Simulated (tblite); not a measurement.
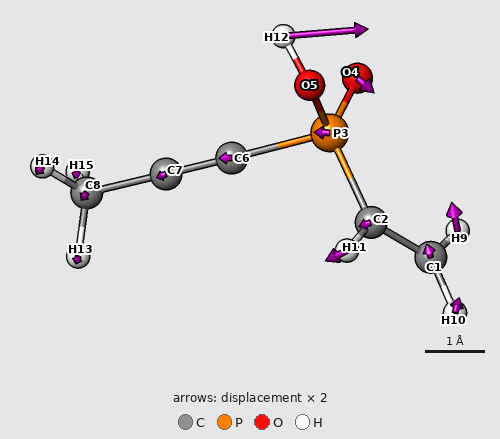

This is a relaxation of C₅H₇O₂P. The starting structure is drawn; purple arrows show the displacements, magnified 2 times. The two geometries are superimposed by the best rigid fit.

A ball-and-stick model, seen at a tilt.

Computed with GFN2-xTB geometry optimisation, gas phase in tblite 0.8.0. 

### Which element moves most?

Hydrogen: up to 0.74 Å, against 0.20 Å for oxygen.

### What did the optimiser do to the structure, and how much energy did it gain?

After 86 geometry steps the energy has fallen by 0.398 eV. The atom that moves furthest after the best rigid fit is H12 (0.74 Å). Largest moves by element: H 0.74 Å, O 0.20 Å, P 0.15 Å, C 0.13 Å. Near-neighbour distances that change, for instance: C2–P3 1.748 → 1.809 Å, P3–C6 1.809 → 1.771 Å, C1–C2 1.342 → 1.320 Å, C7–C8 1.463 → 1.442 Å. Among the angles between lasting bonds that change: O4–P3–C6 102.9° → 115.4°, C2–P3–O4 128.2° → 116.8°, C1–C2–H11 118.9° → 123.5°. Groups turn about P3–O5 by about 45°.
